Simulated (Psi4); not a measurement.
# C3O2 (carbon suboxide) at HF/3-21G

Aim: the energy change on altering one bond length of C3O2 (carbon suboxide) at HF/3-21G, from 2 runs. 

The calculation is run with Psi4 1.11.

1 further run of the same task is left out (set aside as unsound or not needed).

**1. The molecule**

The species is C3O2 (5 atoms), meant as a singlet with charge 0. SMILES: `O=C=C=C=O`. Geometry: relaxed at PBE0-D4/def2-TZVP.

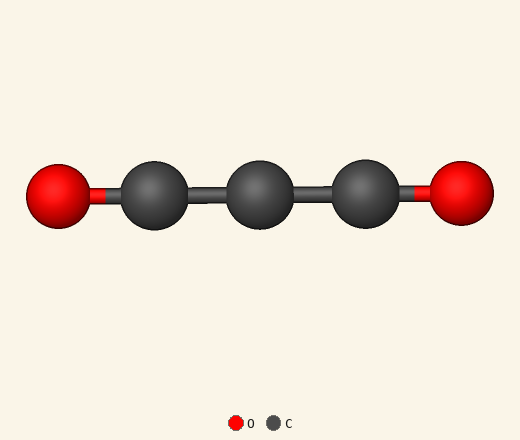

The structure, seen from a chosen angle (oxygen red, carbon dark grey).

**2. The energy at HF/3-21G**

calc.py

```python
import psi4

psi4.set_memory('1600 MB')
psi4.set_num_threads(1)
psi4.core.set_output_file('c3o2.out', False)

m = psi4.geometry("""
0 1
O      0.309400    -2.066800     1.252900
C      0.166300    -1.090000     0.652600
C      0.008600    -0.014800    -0.008100
C     -0.146600     1.060500    -0.669200
O     -0.287900     2.037500    -1.269700
symmetry c1
no_reorient
no_com
""")

psi4.set_options(dict(basis='3-21G', puream=True, e_convergence=1e-09, d_convergence=1e-08, scf_type='pk'))

e, wfn = psi4.energy('hf', molecule=m, return_wfn=True)
psi4.oeprop(wfn, 'DIPOLE', 'WIBERG_LOWDIN_INDICES', 'MAYER_INDICES', title='HF')
print(f'total energy {e:.8f} hartree = {e * 27.211386:.5f} eV')
for k, v in sorted(psi4.core.scalar_variables().items()):
    print(f'{k:45s} {v:18.10f}')
```

On the command line:

```
$ python calc.py
```

c3o2.out:

```text
[...]
  Running in c1 symmetry.
[...]
  Nuclear repulsion =  123.055122810583683
[...]
  Multiplicity = 1
[...]
  Nalpha       = 17
  Nbeta        = 17
[...]
    Number of basis functions: 45
[...]
   @RHF iter   1:  -261.73101087775797   -8.04147e-01   9.60427e-03 DIIS/ADIIS
[...]
   @RHF iter  11:  -261.80813505020052   -1.98952e-12   4.62361e-09 DIIS
[...]
    Orbital Energies [Eh]
    ---------------------
    Doubly Occupied:
       1A    -20.569099     2A    -20.569038     3A    -11.386663
       4A    -11.386638     5A    -11.209581     6A     -1.526539
       7A     -1.526141     8A     -1.112717     9A     -0.948753
      10A     -0.747259    11A     -0.738267    12A     -0.679233
      13A     -0.679233    14A     -0.642155    15A     -0.642155
      16A     -0.398526    17A     -0.398526
[...]
  @RHF Final Energy:  -261.80813505020052
   => Energetics <=
    Nuclear Repulsion Energy =            123.0551228105836827
    One-Electron Energy =                -599.4054678476462641
    Two-Electron Energy =                 214.5422099868621046
    Total Energy =                       -261.8081350502004625
[...]
 Multipole Moments:
 ------------------------------------------------------------------------------------
     Multipole            Electronic (a.u.)      Nuclear  (a.u.)        Total (a.u.)
 ------------------------------------------------------------------------------------
 L = 1.  Multiply by 2.5417464519 to convert [e a0] to [Debye]
 Dipole X            :         -0.6450948            0.6459084            0.0008136
 Dipole Y            :          0.9449844           -0.9452410           -0.0002566
 Dipole Z            :          0.5339597           -0.5340366           -0.0000769
 Magnitude           :                                                    0.0008566
[...]
```

The script printed:

```text
total energy -261.80813505 hartree = -7124.16222 eV
CURRENT ENERGY                                   -261.8081350502
CURRENT REFERENCE ENERGY                         -261.8081350502
DD SOLVATION ENERGY                                 0.0000000000
HF KINETIC ENERGY                                 260.8518936367
HF POTENTIAL ENERGY                              -522.6600286869
HF TOTAL ENERGY                                  -261.8081350502
HF VIRIAL RATIO                                     2.0036658404
NUCLEAR REPULSION ENERGY                          123.0551228106
ONE-ELECTRON ENERGY                              -599.4054678476
PCM POLARIZATION ENERGY                             0.0000000000
PE ENERGY                                           0.0000000000
SCF ITERATION ENERGY                             -261.8081350502
SCF ITERATIONS                                     11.0000000000
SCF TOTAL ENERGY                                 -261.8081350502
TWO-ELECTRON ENERGY                               214.5422099869
```

It took 1.8 s on 1 thread of AMD EPYC 7R43 (Zen 3), shared host; peak memory 0.18 GiB.

**3. The distorted shape: energy and forces at HF/3-21G**

c3o2.dat

```
memory 1600 mb

molecule m {
  0 1
  O      0.423875    -2.848205     1.733119
  C      0.166300    -1.090000     0.652600
  C      0.008600    -0.014800    -0.008100
  C     -0.146600     1.060500    -0.669200
  O     -0.287900     2.037500    -1.269700
  units angstrom
  symmetry c1
}

set globals {
  basis         3-21G
  reference     rhf
  puream        true
  e_convergence 1e-09
  d_convergence 1e-08
  scf_type      pk
}

energy_value = gradient('hf')
print_variables()
```

On the command line:

```
$ psi4 -i c3o2.dat -o c3o2.out -n 1
```

c3o2.out:

```text
[...]
  Running in c1 symmetry.
[...]
  Nuclear repulsion =  107.909936472964489
[...]
  Multiplicity = 1
[...]
  Nalpha       = 17
  Nbeta        = 17
[...]
    Number of basis functions: 45
[...]
   @RHF iter   1:  -261.10084171294784   -1.28454e+00   1.69997e-02 DIIS/ADIIS
[...]
   @RHF iter  14:  -261.57442396262155   -3.97904e-13   5.87246e-09 DIIS
[...]
    Orbital Energies [Eh]
    ---------------------
    Doubly Occupied:
       1A    -20.632482     2A    -20.486080     3A    -11.438715
       4A    -11.323839     5A    -11.226646     6A     -1.580490
       7A     -1.163120     8A     -1.140570     9A     -0.978084
      10A     -0.794844    11A     -0.707723    12A     -0.707723
      13A     -0.519353    14A     -0.481506    15A     -0.481506
      16A     -0.452832    17A     -0.452832
[...]
  @RHF Final Energy:  -261.57442396262155
   => Energetics <=
    Nuclear Repulsion Energy =            107.9099364729644890
    One-Electron Energy =                -569.8320325748676396
    Two-Electron Energy =                 200.3476721392815989
    Total Energy =                       -261.5744239626215517
[...]
 Multipole Moments:
 ------------------------------------------------------------------------------------
     Multipole            Electronic (a.u.)      Nuclear  (a.u.)        Total (a.u.)
 ------------------------------------------------------------------------------------
 L = 1.  Multiply by 2.5417464519 to convert [e a0] to [Debye]
 Dipole X            :         -0.1548863            0.0002979           -0.1545883
 Dipole Y            :          1.0653113           -0.0019875            1.0633239
 Dipole Z            :         -0.6549162            0.0012209           -0.6536952
 Magnitude           :                                                    1.2577252
[...]
  -Total Gradient:
     Atom            X                  Y                   Z
    ------   -----------------  -----------------  -----------------
       1        0.004978734952    -0.033993634546     0.020891525342
       2        0.001116498847    -0.007203076497     0.004415158118
       3       -0.007833126208     0.052633591163    -0.032315535663
       4        0.004709888223    -0.031709351521     0.019452520334
       5       -0.002971995815     0.020272471402    -0.012443668130
[...]
```

Run time: 2 s. Hardware: 1 thread of AMD EPYC 7R43 (Zen 3), shared host; peak memory 0.18 GiB.

**4. Results**

At HF/3-21G:

| quantity | value |
| --- | --- |
| first shape: total energy | -261.80814 Eh |
| first shape: dipole moment | 0.00 D |
| first shape: HOMO energy | -10.84 eV |
| first shape: LUMO energy | 2.17 eV |
| first shape: HOMO–LUMO gap | 13.01 eV |
| distorted shape: total energy | -261.57442 Eh |
| distorted shape: dipole moment | 3.20 D |
| distorted shape: HOMO energy | -12.32 eV |
| distorted shape: LUMO energy | 0.47 eV |
| distorted shape: HOMO–LUMO gap | 12.79 eV |
| distorted shape: largest force on an atom | 3.201 eV/Å |
| energy change with the O1–C2 bond stretched from 1.155 to 2.080 Å | 6.360 eV |

With the O1–C2 bond stretched from 1.155 to 2.080 Å the energy rises by 6.36 eV (147 kcal/mol). The first shape isn't relaxed at this level, so the change isn't measured from a minimum. A restricted reference can't describe the breaking bond well at this length.
